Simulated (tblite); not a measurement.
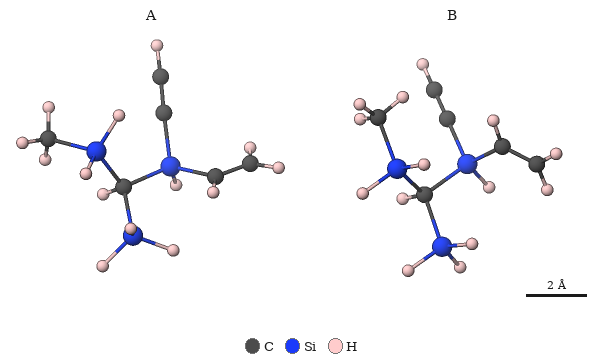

Two geometries of C6H14Si3, drawn at one scale. One is the start of a relaxation, the other its converged end. A ball-and-stick model, seen at a tilt.

These are results of tblite, GFN2-xTB geometry optimisation, gas phase, not measurements. 

Which of the two is the end point?

Structure B is the relaxed one. After 252 geometry steps the energy has fallen by 0.683 eV. An H atom moves most after the best rigid fit: 2.50 Å. By element the largest moves are H 2.50 Å, C 1.54 Å, Si 0.72 Å. Some distances before and after: C–Si 1.807 → 1.884 Å, C–Si 1.846 → 1.907 Å, C–Si 1.865 → 1.912 Å, C–Si 1.820 → 1.857 Å. Among the angles between lasting bonds that change: Si–C–C 118.4° → 124.2°, C–Si–H 115.0° → 110.0°, Si–C–H 107.0° → 111.5°. Groups turn about C–Si by about 80°, C–Si by about 55°, C–Si by about 45°. Cost: 3.1 s on 1 thread of Arm Neoverse V1 (shared host).
